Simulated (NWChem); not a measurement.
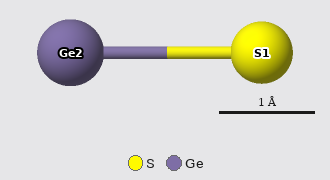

*The structure as given in the input (ball-and-stick view, seen on its broad side; atoms are numbered from 1 in the order of the input). Sticks mark near contacts.*

Bond lengths as drawn: Ge–S 2.01 Å.

Energy and gradient calculation, with input and output: GeS

System: GeS (germanium sulfide (GeS)), SMILES [S+]#[Ge-].
Method: M06-2X/aug-cc-pVTZ, RKS (NWChem 7.3.0).

Input file:
```python
from ase import Atoms
from ase.calculators.nwchem import NWChem

mol = Atoms(['S', 'Ge'], positions=[
    [0.000000, 0.000000, 0.000000],
    [0.000000, 0.000000, 2.012086],
])

calc = NWChem(
    label='job',
    theory='dft',
    memory='2200 mb',
    basis='aug-cc-pVTZ',
    basispar='spherical bse',
    dft={'xc': 'm06-2x', 'mult': '1', 'grid': 'fine', 'convergence': 'energy 1e-08', 'iterations': '100', 'mulliken': None, 'print': 'low'},
)
mol.calc = calc

forces = mol.get_forces()
e = mol.get_potential_energy()
print(f"E = {e:.6f} eV")
print("forces (eV/A):")
for s, f in zip(mol.symbols, forces):
    print(f"{s:2s} {f[0]:10.5f} {f[1]:10.5f} {f[2]:10.5f}")
```

File job.nwi:
```
title "job"

permanent_dir job

scratch_dir job

start job

geometry units angstrom nocenter noautosym noautoz
  S  0.0000000000000000e+00 0.0000000000000000e+00 0.0000000000000000e+00
  Ge 0.0000000000000000e+00 0.0000000000000000e+00 2.0120860000000000e+00
end

memory 2200 mb

basis spherical bse noprint
   * library aug-cc-pVTZ
end

dft
  xc m06-2x
  mult 1
  grid fine
  convergence energy 1e-08
  iterations 100
  mulliken
  print low
end

task dft gradient
```

Hardware: 1 thread of AMD EPYC (Zen 3), 64 GiB of memory available, shared host.

Launch command:
```bash
export ASE_NWCHEM_COMMAND="nwchem PREFIX.nwi > PREFIX.nwo"
python run.py
```

Log:
```
E = -67355.497379 eV
forces (eV/A):
S    -0.00000   -0.00000   -0.13596
Ge    0.00000    0.00000    0.13596
```

Summary:

- outcome: converged
- total energy: −2475.268894 hartree
- largest force: 0.136 eV/Å
- wall time: 6.4 min
- peak memory: 0.13 GiB
